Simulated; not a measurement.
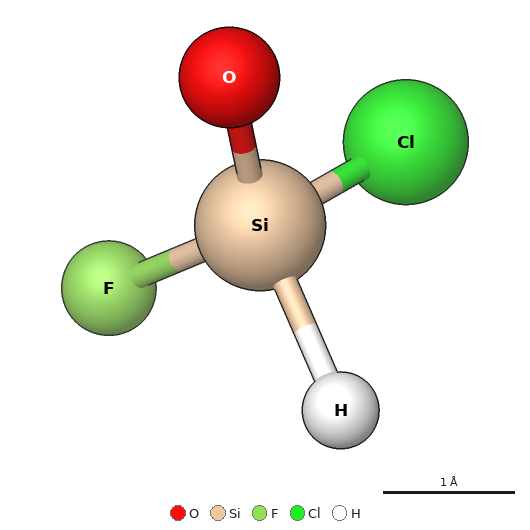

The structure as it stands in the input.

Input file:

```yaml
crystal:
  periodic: [false, false, false]
  atoms:
    - {symbol: O, position_ang: [-1.504766, 0.494687, 0.237166]}
    - {symbol: Si, position_ang: [-0.091765, 0.132729, 0.001075]}
    - {symbol: F, position_ang: [1.107029, 0.118831, 1.284453]}
    - {symbol: Cl, position_ang: [-0.290650, -1.381448, -0.261243]}
    - {symbol: H, position_ang: [0.780152, 0.635201, -1.261452]}
basis:
  gaussian: {orbitals: def2-SVPD}
total_charge: -1
hamiltonian: {xc: pbe, dispersion: d4}
relax: {f_tol: 0.03, max_steps: 250}
```

It was started with:

```sh
dft run in.yaml --threads 2 --pin off --events-out ev --progress --plain --max-ram 4352MiB
```

What the program printed (its end):

```
938 factors; their error is unknown
mean field -25162.94650245 eV, -924.7212279074 hartree, gradient 1.4e-5 eV, S^2 0.000000; 1 other end points of the search recorded, 0 dependent functions left out
the calculation of the forces begins
reference -25162.94654206 eV, -924.7212293630 hartree; 25, 25 occupied and 80, 80 virtual orbitals, 938 factors
Total energy: -25163.07645930 eV, -924.7260037334 hartree
Atom 0 at    -1.502916     0.863803     0.309431 Å, force     0.003315    -0.001683    -0.004409 eV/Å
Atom 1 at    -0.106160     0.201993     0.007461 Å, force    -0.017553     0.007806    -0.004234 eV/Å
Atom 2 at     1.049250     0.206052     1.239593 Å, force     0.012796     0.001143     0.001251 eV/Å
Atom 3 at    -0.159096    -1.955502    -0.393027 Å, force     0.002320     0.000980    -0.003606 eV/Å
Atom 4 at     0.718922     0.683655    -1.163459 Å, force    -0.000879    -0.008246     0.010997 eV/Å
Dipole moment:     0.499456    -0.330025    -0.164025 e Å
```

Cost: the calculation behind this (5 atoms in its input) needed 17 s of wall time on 2 threads of Arm Neoverse V2. The host was shared with other jobs. The program was a development build.
